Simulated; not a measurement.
# Single-point calculation of K8Mg2Nb6O24

- system: K8Mg2Nb6O24 (defect cell, 40 atoms in the cell)
- method: DFT, r2SCAN, PAW, plane waves

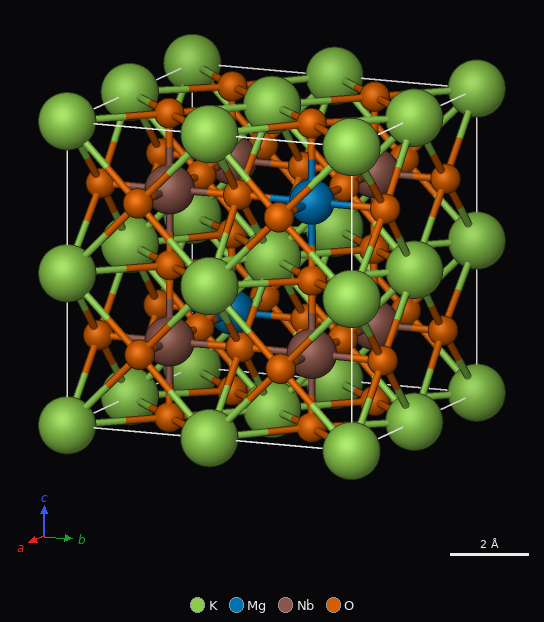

**Figure 1.** The structure (ball-and-stick view of the cell of the calculation, seen slightly off an axis).

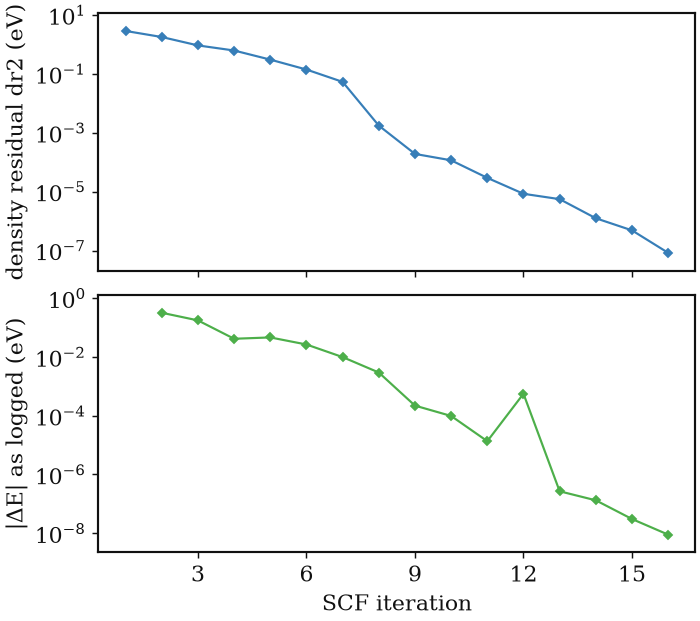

**Figure 2.** Convergence of the self-consistent field: density residual dr2 and size of the energy change against the SCF iteration. The residual falls at every step.

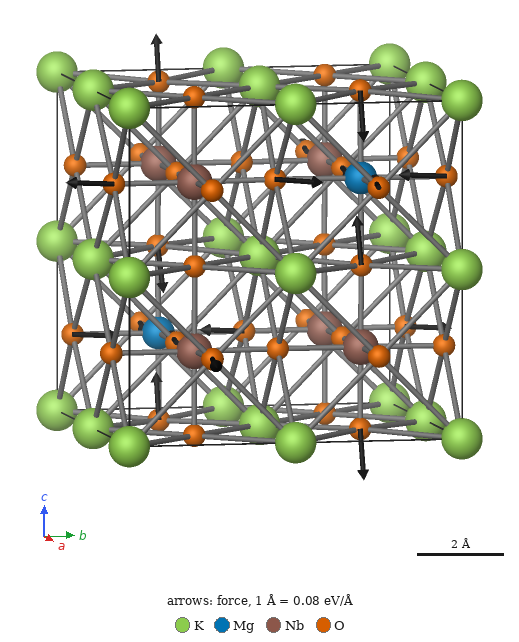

**Figure 3.** Forces on the atoms as black arrows (ball-and-stick view of the cell of the calculation, seen slightly off an axis); the smallest are left out. The largest act on O23, O40 (0.10 eV/Å); O17, O18, O24, O28, O32, O33 and 1 more (0.09 eV/Å); O29, O35 (0.09 eV/Å); O25 (0.08 eV/Å). Atoms are counted from 1 in the order of the input and aren't labelled in the picture. 

The input and output of the run follow.

## Input file
```yaml
crystal:
  lattice:
    - [7.972960, 0.000000, 0.000000]
    - [0.000000, 7.972960, 0.000000]
    - [0.000000, 0.000000, 7.972960]
  atoms:
    - { symbol: K, position: [0.999476, 0.999609, 0.000147] }
    - { symbol: K, position: [0.999593, 0.999812, 0.500312] }
    - { symbol: K, position: [0.999706, 0.499807, 0.000212] }
    - { symbol: K, position: [0.999697, 0.499773, 0.500293] }
    - { symbol: K, position: [0.499684, 0.999772, 0.000258] }
    - { symbol: K, position: [0.499660, 0.999832, 0.500319] }
    - { symbol: K, position: [0.499668, 0.499847, 0.000355] }
    - { symbol: K, position: [0.499526, 0.499601, 0.500141] }
    - { symbol: Mg, position: [0.249733, 0.249724, 0.250443] }
    - { symbol: Mg, position: [0.749723, 0.749688, 0.750422] }
    - { symbol: Nb, position: [0.249399, 0.249900, 0.750993] }
    - { symbol: Nb, position: [0.249206, 0.749967, 0.249822] }
    - { symbol: Nb, position: [0.250154, 0.749884, 0.749801] }
    - { symbol: Nb, position: [0.749950, 0.249590, 0.249705] }
    - { symbol: Nb, position: [0.749408, 0.249929, 0.749697] }
    - { symbol: Nb, position: [0.749245, 0.749576, 0.250881] }
    - { symbol: O, position: [0.251270, 0.250928, 0.992507] }
    - { symbol: O, position: [0.248222, 0.248030, 0.508245] }
    - { symbol: O, position: [0.248680, 0.750650, 0.000267] }
    - { symbol: O, position: [0.250527, 0.748843, 0.500256] }
    - { symbol: O, position: [0.750664, 0.248902, 0.000249] }
    - { symbol: O, position: [0.748763, 0.250612, 0.500323] }
    - { symbol: O, position: [0.748363, 0.748374, 0.008296] }
    - { symbol: O, position: [0.751411, 0.751239, 0.492531] }
    - { symbol: O, position: [0.991875, 0.251293, 0.252128] }
    - { symbol: O, position: [0.999603, 0.248813, 0.751144] }
    - { symbol: O, position: [0.999625, 0.750631, 0.249342] }
    - { symbol: O, position: [0.007572, 0.747991, 0.749089] }
    - { symbol: O, position: [0.507598, 0.248287, 0.249210] }
    - { symbol: O, position: [0.499642, 0.250688, 0.749280] }
    - { symbol: O, position: [0.499651, 0.748781, 0.251209] }
    - { symbol: O, position: [0.491798, 0.750982, 0.752011] }
    - { symbol: O, position: [0.251327, 0.991814, 0.251992] }
    - { symbol: O, position: [0.248612, 0.999694, 0.751045] }
    - { symbol: O, position: [0.248389, 0.507555, 0.249116] }
    - { symbol: O, position: [0.250516, 0.499657, 0.749252] }
    - { symbol: O, position: [0.750591, 0.999676, 0.249338] }
    - { symbol: O, position: [0.748275, 0.007590, 0.749226] }
    - { symbol: O, position: [0.748705, 0.499766, 0.251132] }
    - { symbol: O, position: [0.751219, 0.491827, 0.752140] }
  symmetry: { detect: false }
kpoints:
  mp_grid: { grid: [1, 1, 1], shift: [0.25, 0.25, 0.25] }
hamiltonian:
  xc: r2scan
scf:
  occupations: { method: fermi_dirac, width: 0.01 }
output:
  forces: true
  eigenvalues: true
  populations: true
  eigenstates: { kpoints: [[0.25, 0.25, 0.25]], e_range: [-6.0, 6.0], localisation: true }
  write_density: true
  write_potential: true
  elf: true
  volumetric_format: npy
```

Launch command:
```bash
dft run in.yaml --threads 8 --pin off --max-ram 13300MiB --runs-dir r --events-out ev --progress --plain
```

## Log
```
Pseudopotentials: kind: paw
Functional definition: r2SCAN
  parameter k0 = 0.174
  parameter k1 = 0.065
  parameter a1 = 4.9479
  exchange = r2scan_x(k0 = k0, k1 = k1, a1 = a1)
  correlation = r2scan_c
Crystal: 40 atoms, lattice volume = 506.826 Å³
Basis set: ecut = 500 eV, 12965 PW (Γ), exchange–correlation on 240×240×240 points (64 copies of the dense FFT grid, shifted against one another)
Bands: 197, of which v1, the nominal top of the filled ones, is band 157 counted from 1 (156 counted from 0)
Symmetry: 1 space group operations
k-points: 1
Non-local potential: K, projectors of the file, l = 0: 3, l = 1: 2, l = 2: 2
Non-local potential: Mg, projectors of the file, l = 0: 3, l = 1: 2, l = 2: 1
Non-local potential: Nb, projectors of the file, l = 0: 3, l = 1: 2, l = 2: 2, l = 3: 1
Non-local potential: O, projectors of the file, l = 0: 2, l = 1: 2, l = 2: 1
PAW form: soft (Blöchl's): semilocal exchange-correlation on the pseudo side does not see the compensation charge
PAW frozen core: K, regenerated for the run's functional (the file was generated under x = pbe(κ = 0.804, μ = 0.2195149727645171), c = pbe(β = 0.06672455060314922))
PAW frozen core: Mg, regenerated for the run's functional (the file was generated under x = pbe(κ = 0.804, μ = 0.2195149727645171), c = pbe(β = 0.06672455060314922))
PAW frozen core: Nb, regenerated for the run's functional (the file was generated under x = pbe(κ = 0.804, μ = 0.2195149727645171), c = pbe(β = 0.06672455060314922))
PAW frozen core: O, regenerated for the run's functional (the file was generated under x = pbe(κ = 0.804, μ = 0.2195149727645171), c = pbe(β = 0.06672455060314922))
PAW one-centre angular grid: K, 302 points (default); XC on 160 Gauss nodes
PAW one-centre angular grid: Mg, 302 points (default); XC on 224 Gauss nodes
PAW one-centre angular grid: Nb, 590 points (default); XC on 160 Gauss nodes
PAW one-centre angular grid: O, 302 points (default); XC on 160 Gauss nodes
Initial density: superposition of atomic densities (neutral atoms: chi_scale 0, normalization atom), corrected by the library's trained network
Initial wavefunctions: pseudopotential atomic-orbital guess
Functional: x = r2scan, c = r2scan; τ floored in thin density (d = 2e-4 eV/Å³)
SCF iter   1: F=—  HF=-57251.280800 eV  |F-HF|=—  |Δ(HF+E_count)|=         —  Δρ=1.86e-2  dr2=2.86e0  dr2_τ=1.76e0  ethr=1.77e-3  ⟨swp⟩=6.0  Hψ=781  notcnv=0  defer=2
preconditioner: auto → LDOS  [metal: Δε(μ)=0.018 eV  Ē_g=13.847 eV  σ=0.010 eV  W_gap=0.41  n_scr=146 (ndim 8)  ℏωp=25.2 eV  f_vac=0.012  D(μ)=117.57/eV (n_scr^D=2324)  β→1.0]
SCF iter   2: F=—  HF=-57251.601079 eV  |F-HF|=—  |Δ(HF+E_count)|=   3.20e-1  Δρ=1.70e-2  dr2=1.78e0  dr2_τ=2.25e-1  ethr=9.12e-4  ⟨swp⟩=3.0  Hψ=397  notcnv=0  defer=31
SCF iter   3: F=—  HF=-57251.425430 eV  |F-HF|=—  |Δ(HF+E_count)|=   1.76e-1  Δρ=1.02e-2  dr2=9.23e-1  dr2_τ=1.88e-2  ethr=5.68e-4  ⟨swp⟩=3.0  Hψ=320  notcnv=0  defer=31
SCF iter   4: F=—  HF=-57251.383744 eV  |F-HF|=—  |Δ(HF+E_count)|=   4.17e-2  Δρ=8.71e-3  dr2=6.20e-1  dr2_τ=6.09e-3  ethr=2.94e-4  ⟨swp⟩=1.0  Hψ=227  notcnv=0  defer=31
SCF iter   5: F=—  HF=-57251.337478 eV  |F-HF|=—  |Δ(HF+E_count)|=   4.63e-2  Δρ=6.73e-3  dr2=3.04e-1  dr2_τ=4.25e-3  ethr=1.98e-4  ⟨swp⟩=2.0  Hψ=172  notcnv=0  defer=31
SCF iter   6: F=—  HF=-57251.310834 eV  |F-HF|=—  |Δ(HF+E_count)|=   2.66e-2  Δρ=5.29e-3  dr2=1.40e-1  dr2_τ=4.83e-3  ethr=9.70e-5  ⟨swp⟩=1.0  Hψ=166  notcnv=0  defer=31
SCF iter   7: F=—  HF=-57251.300912 eV  |F-HF|=—  |Δ(HF+E_count)|=   9.92e-3  Δρ=3.77e-3  dr2=5.34e-2  dr2_τ=3.61e-3  ethr=4.45e-5  ⟨swp⟩=2.0  Hψ=176  notcnv=0  defer=31
SCF iter   8: F=—  HF=-57251.297955 eV  |F-HF|=—  |Δ(HF+E_count)|=   2.96e-3  Δρ=7.33e-4  dr2=1.75e-3  dr2_τ=1.77e-4  ethr=1.70e-5  ⟨swp⟩=2.0  Hψ=178  notcnv=0  defer=31
SCF iter   9: F=—  HF=-57251.298176 eV  |F-HF|=—  |Δ(HF+E_count)|=   2.21e-4  Δρ=2.13e-4  dr2=1.91e-4  dr2_τ=1.83e-5  ethr=5.57e-7  ⟨swp⟩=2.0  Hψ=215  notcnv=0  defer=31
SCF iter  10: F=—  HF=-57251.298275 eV  |F-HF|=—  |Δ(HF+E_count)|=   9.82e-5  Δρ=1.61e-4  dr2=1.16e-4  dr2_τ=1.04e-5  ethr=6.09e-8  ⟨swp⟩=3.0  Hψ=333  notcnv=0  defer=31
SCF iter  11: F=—  HF=-57251.298288 eV  |F-HF|=—  |Δ(HF+E_count)|=   1.36e-5  Δρ=6.95e-5  dr2=2.94e-5  dr2_τ=1.20e-6  ethr=3.69e-8  ⟨swp⟩=1.0  Hψ=166  notcnv=0  defer=31
SCF iter  12: F=—  HF=-57251.297727 eV  |F-HF|=—  |Δ(HF+E_count)|=   5.61e-4  Δρ=3.63e-5  dr2=8.46e-6  dr2_τ=3.48e-7  ethr=9.37e-9  ⟨swp⟩=1.0  Hψ=197  notcnv=0  defer=31
SCF iter  13: F=—  HF=-57251.297727 eV  |F-HF|=—  |Δ(HF+E_count)|=   2.68e-7  Δρ=2.90e-5  dr2=5.57e-6  dr2_τ=1.65e-7  ethr=2.69e-9  ⟨swp⟩=2.0  Hψ=187  notcnv=0  defer=31
SCF iter  14: F=—  HF=-57251.297727 eV  |F-HF|=—  |Δ(HF+E_count)|=   1.32e-7  Δρ=1.29e-5  dr2=1.25e-6  dr2_τ=3.58e-8  ethr=1.77e-9  ⟨swp⟩=1.0  Hψ=166  notcnv=0  defer=31
SCF iter  15: F=—  HF=-57251.297727 eV  |F-HF|=—  |Δ(HF+E_count)|=   3.05e-8  Δρ=8.51e-6  dr2=4.85e-7  dr2_τ=2.04e-8  ethr=3.98e-10  ⟨swp⟩=1.0  Hψ=166  notcnv=0  defer=31
SCF iter  16: F=-57251.297726 eV  HF=-57251.297727 eV  |F-HF|=6.62e-8  |Δ(HF+E_count)|=   8.96e-9  Δρ=3.50e-6  dr2=8.38e-8  dr2_τ=3.35e-9  ethr=3.18e-11  ⟨swp⟩=17.0  Hψ=1611  notcnv=0
SCF 1 converged in 16 iterations: F = -57251.297726 eV  dr2 = 8.38e-8
  greatest PAW one-centre occupation: 1.001 electrons in one spin orbital (limit 2), on the Nb atom at site 15 (counted from 0), in its partial waves of l = 0
NSCF: frozen V_eff on 1 k-points
SCF converged after 16 iterations
Free energy (F): -57251.297726 eV
Harris-Foulkes:  -57251.297727 eV  (|F-HF|=6.62e-8)
Internal energy: -57251.265709 eV  (E = F + TS)
E sigma→0 (E₀):  -57251.281718 eV
Entropy (-TS):   -0.032017 eV (-0.800 meV/atom)
Fermi energy:    6.912232 eV
--- Per-component energies (eV) ---
  E_band       = -2481.252920
  E_kinetic    = 8793.574596
  E_local      = -20390.176673  (includes V_loc(G=0)·N_el)
  E_nonlocal   = 2111.431221
  E_hartree    = 7000.572712
  E_xc         = -3920.152681
  E_vxc        = -5545.824211  (∫ρ·V_xc dr)
  E_paw        = -29258.471977  (= ΣΔE_a)
  E_vpaw       = -1798.511787  (= ΣTr[D̂ρ^β])
  E_aug_tail   = 0.024753  (compensation charges beyond the density's cutoff)
  E_vtau       = 347.086877  (kinetic-family band-sum trace: ∫τ·v_τ [+ j·A + Jᵃ·Aᵃ] dr)
  E_ewald      = -21584.524597
  E_core_change = -3.543063  (= ΣΔE_core)
  E_smearing   = -0.032017  (= −TS)
  E_closure    = -0.000000  (closes the sum)
  Σ components = -57251.297726   (vs F -57251.297726, Δ=0.00e0)
--- Forces (eV/Å), atoms counted from 1 ---
  atom   1  K      0.00120053    -0.00036228     0.00056106
  atom   2  K      0.00225424    -0.00180669     0.00143243
  atom   3  K     -0.00194626    -0.00022960     0.00298912
  atom   4  K      0.00010510    -0.00070757    -0.00053640
  atom   5  K      0.00065729    -0.00053708     0.00098583
  atom   6  K     -0.00024331    -0.00161753    -0.00127471
  atom   7  K     -0.00016608    -0.00259116    -0.00040342
  atom   8  K     -0.00047629     0.00021666     0.00123720
  atom   9  Mg    -0.00159766    -0.00587549    -0.00181961
  atom  10  Mg    -0.00185135    -0.00164583     0.00063962
  atom  11  Nb    -0.00194173    -0.00508572    -0.00086643
  atom  12  Nb    -0.00017563     0.00081326    -0.00085118
  atom  13  Nb     0.00105525    -0.00358304    -0.00086670
  atom  14  Nb     0.00850678    -0.00361935    -0.00093662
  atom  15  Nb    -0.00138394     0.00209805     0.00061502
  atom  16  Nb     0.00051104    -0.00085438     0.00339350
  atom  17  O     -0.00883251    -0.00332757     0.09038120
  atom  18  O      0.00888040     0.00940479    -0.08946597
  atom  19  O      0.00358752    -0.00204873     0.00083268
  atom  20  O     -0.00293167     0.00221339     0.00272747
  atom  21  O     -0.00539405    -0.00039268     0.01403500
  atom  22  O      0.00337900     0.00011643    -0.00941527
  atom  23  O      0.00795839     0.00534894    -0.09672384
  atom  24  O     -0.01023830    -0.00671927     0.09308461
  atom  25  O      0.08136429    -0.00826656    -0.00847954
  atom  26  O      0.00787840     0.00340955    -0.00277448
  atom  27  O      0.00633876    -0.00343125     0.00187677
  atom  28  O     -0.09208758     0.01018276     0.00657878
  atom  29  O     -0.08686403     0.00784980     0.00529200
  atom  30  O     -0.00306194    -0.00406620     0.00312700
  atom  31  O     -0.00318595     0.00353220    -0.00275502
  atom  32  O      0.09272535    -0.00502701    -0.00796780
  atom  33  O     -0.00826542     0.09183390    -0.00644497
  atom  34  O      0.00359576    -0.00036984    -0.00126904
  atom  35  O      0.00659072    -0.08704507     0.00553434
  atom  36  O     -0.00387162     0.00508398     0.00247896
  atom  37  O     -0.00446615     0.01580095     0.00111360
  atom  38  O      0.00691136    -0.09385913     0.00549792
  atom  39  O      0.00248705    -0.00953175    -0.00170420
  atom  40  O     -0.00733985     0.09436136    -0.00954147
  max |Σ_I F_I| component: 3.35e-4 eV/Å
--- Band table (eV) ---
  k-point 0: bands = ["-67.0740", "-67.0728", "-49.1119", "-49.1110", "-49.1100", "-49.1086", "-49.1077", "-49.1072", "-32.1977", "-32.1966", "-32.1909", "-32.1908", "-32.1897", "-32.1896", "-24.6690", "-24.6686", "-24.6681", "-24.6679", "-24.6678", "-24.6670", "-24.5765", "-24.5754", "-24.5751", "-24.5746", "-24.5740", "-24.5735", "-24.5438", "-24.5435", "-24.5433", "-24.5431", "-24.5425", "-24.5425", "-21.1575", "-21.1528", "-21.0825", "-21.0753", "-21.0750", "-21.0647", "-21.0645", "-21.0584",
      "-11.1766", "-11.1611", "-11.1609", "-10.9852", "-10.9849", "-10.8992", "-10.4354", "-10.3274", "-10.2628", "-10.2626", "-10.2203", "-10.1999", "-10.1892", "-10.1890", "-10.0920", "-10.0919", "-10.0832", "-10.0831", "-9.4765", "-9.4520", "-9.2301", "-9.2300", "-9.2100", "-9.2099", "-4.1122", "-4.1121", "-4.0011", "-4.0010", "-3.9775", "-3.9737", "-3.9402", "-3.9400", "-3.9288", "-3.9101", "-3.9074", "-3.9073", "-3.8712", "-3.8711", "-3.8650", "-3.8604",
      "-3.8603", "-3.8287", "-3.8148", "-3.8145", "-3.7888", "-3.7887", "-3.7367", "-3.7153", "1.8464", "1.9554", "1.9555", "2.1658", "2.1664", "2.2076", "2.7956", "2.9762", "3.0402", "3.0403", "3.0725", "3.3173", "3.3608", "3.3609", "3.6558", "3.6559", "3.7769", "3.7773", "3.9245", "3.9252", "3.9759", "3.9766", "4.0365", "4.0622", "4.1241", "4.2011", "4.3507", "4.3511", "4.4338", "4.5286", "4.5289", "4.6262",
      "4.6266", "4.6809", "4.7723", "4.7724", "5.1931", "5.3388", "5.3393", "5.3572", "5.4503", "5.4511", "5.7217", "5.7725", "5.8019", "5.8021", "5.8308", "5.8309", "5.9053", "5.9486", "6.0668", "6.0672", "6.1329", "6.1333", "6.2068", "6.2069", "6.2373", "6.3136", "6.3173", "6.3181", "6.3245", "6.4882", "6.6566", "6.6571", "6.6801", "6.6805", "6.8775", "6.8776", "6.8992", "6.9307", "6.9308", "6.9718",
      "10.7234", "10.7457", "10.7763", "10.7773", "10.8369", "10.8376", "12.0143", "12.0154", "12.0206", "12.0532", "12.0540", "12.0960", "12.3073", "12.3519", "12.3526", "12.3790", "12.3992", "12.3997", "14.1132", "14.5738", "14.5757", "15.4460", "15.5007", "15.5018", "15.7772", "16.5283", "16.5284", "16.5735", "17.1347", "17.1353", "17.2119", "17.3805", "17.3811", "17.4463", "17.4673", "17.4676", "17.4939"]
--- Löwdin populations: 40 sites ---
  site symbol       q [e]
     0      K      8.1900
     1      K      8.1901
     2      K      8.1901
     3      K      8.1901
     4      K      8.1901
     5      K      8.1901
     6      K      8.1901
     7      K      8.1900
     8     Mg      8.3736
     9     Mg      8.3736
    10     Nb     11.4336
    11     Nb     11.4335
    12     Nb     11.4336
    13     Nb     11.4335
    14     Nb     11.4336
    15     Nb     11.4336
    16      O      6.7885
    17      O      6.7877
    18      O      6.6746
    19      O      6.6742
    20      O      6.6744
    21      O      6.6744
    22      O      6.7877
    23      O      6.7886
    24      O      6.7884
    25      O      6.6742
    26      O      6.6742
    27      O      6.7881
    28      O      6.7882
    29      O      6.6746
    30      O      6.6744
    31      O      6.7884
    32      O      6.7877
    33      O      6.6743
    34      O      6.7887
    35      O      6.6744
    36      O      6.6745
    37      O      6.7886
    38      O      6.6743
    39      O      6.7879
  spilling = 0.005032 (of n_electrons = 314.000000)
```

## Summary

```csv
quantity,value
outcome,converged
electrons treated,314
free energy,−57251.2977 eV
Fermi energy,6.912 eV
largest force (length of the vector),0.097 eV/Å
hardware,"8 threads of Intel Xeon @ 2.50GHz, 14 GiB of memory available, shared host"
wall time,19 s (CPU time 2.2 min)
peak memory,1.8 GiB
```

The k-point mesh is coarse for a cell of this size, so the results may not be converged.
